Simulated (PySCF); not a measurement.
Run report: F²⁺, atomic calculation

System: F²⁺, configuration 1s2 2s2 2p2 3s1, multiplicity 4.
Method: unrestricted r2SCAN, def2-QZVPPD, non-relativistic, point nucleus (PySCF).

**The input**
```python
from pyscf import gto, scf, dft, mp, cc
import basis_set_exchange as bse
mol = gto.M(atom="F 0 0 0", charge=2, spin=3, symmetry="D2h",
            basis=gto.basis.parse(bse.get_basis("def2-QZVPPD", elements=["F"], fmt="nwchem")))
mf = dft.UKS(mol, xc="R2SCAN")
mf.irrep_nelec = {'Ag': (3, 2), 'B1u': (1, 0), 'B2u': (1, 0)}
mf.kernel()
```

The script is an equivalent of what the driver set up; the driver started from orbitals of its own, so the log can be shorter than this script's would be, and it computed the properties (radii, ⟨L²⟩, response) afterwards. It held the occupations shell by shell, which the script's counts by irreducible representation don't always enforce.

**Log (extracts)**
```
damping factor = 0
level_shift factor = 0
DIIS = <class 'pyscf.scf.diis.CDIIS'>
diis_start_cycle = 1
diis_space = 10
diis_damp = 0
SCF conv_tol = 1e-09
SCF conv_tol_grad = None
number electrons alpha = 5  beta = 2
XC functionals = R2SCAN
    J. W. Furness, A. D. Kaplan, J. Ning, J. P. Perdew, and J. Sun.,  J. Phys. Chem. Lett. 11, 8208-8215 (2020)
    J. W. Furness, A. D. Kaplan, J. Ning, J. P. Perdew, and J. Sun.,  J. Phys. Chem. Lett. 11, 9248-9248 (2020)
    J. W. Furness, A. D. Kaplan, J. Ning, J. P. Perdew, and J. Sun.,  J. Phys. Chem. Lett. 11, 8208-8215 (2020)
    J. W. Furness, A. D. Kaplan, J. Ning, J. P. Perdew, and J. Sun.,  J. Phys. Chem. Lett. 11, 9248-9248 (2020)
cycle= 1 E= -96.3308742646403  delta_E= -0.00482  |g|= 0.0154  |ddm|= 0.0863
cycle= 2 E= -96.3309382042489  delta_E= -6.39e-05  |g|= 0.00196  |ddm|= 0.018
cycle= 3 E= -96.3309406425002  delta_E= -2.44e-06  |g|= 0.000189  |ddm|= 0.00437
cycle= 4 E= -96.3309407013989  delta_E= -5.89e-08  |g|= 4.29e-05  |ddm|= 0.000666
cycle= 5 E= -96.3309407040383  delta_E= -2.64e-09  |g|= 4.85e-06  |ddm|= 0.00014
cycle= 6 E= -96.3309407040766  delta_E= -3.83e-11  |g|= 1.66e-07  |ddm|= 1.9e-05
converged SCF energy = -96.3309407040766  <S^2> = 3.7518784  2S+1 = 4.0009391
```

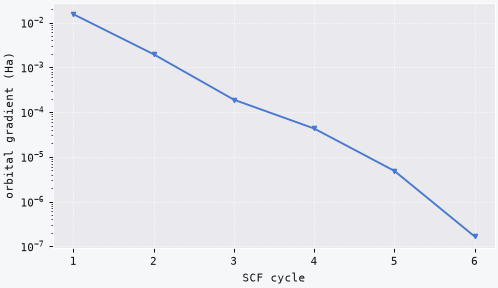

Figure 1. Convergence: orbital gradient against the SCF cycle. The residual falls at every step. It goes from 0.015 to 1.7×10⁻⁷ in 6 steps.

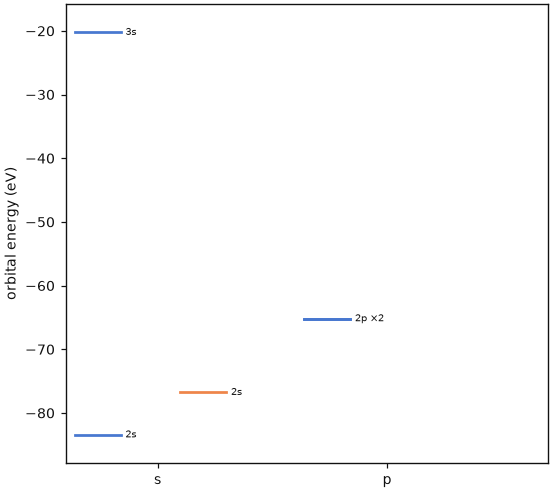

Figure 2. Orbital energies of the mean field, from the top down to −83.4 eV, by angular momentum, α spin at the left of each column and β at the right; ×n counts the orbitals under one label. Empty levels that the record names by l alone aren't drawn. The highest filled orbital is 3s α at −20.2 eV, the lowest empty one p α at −62.0 eV.

**Summary**

- outcome: converged
- total energy: −96.330941 hartree
- kinetic energy: 96.188816 hartree
- ⟨S²⟩: 3.752
- ⟨L²⟩: 2.01
- SCF iterations: 6
- hardware: 1 CPU thread, shared host
- CPU time: 0.7 s (integrals apart)

**Notes**

The driver held the occupations shell by shell, and empty p levels lie below the filled 3s. This is not the ground configuration of the species.
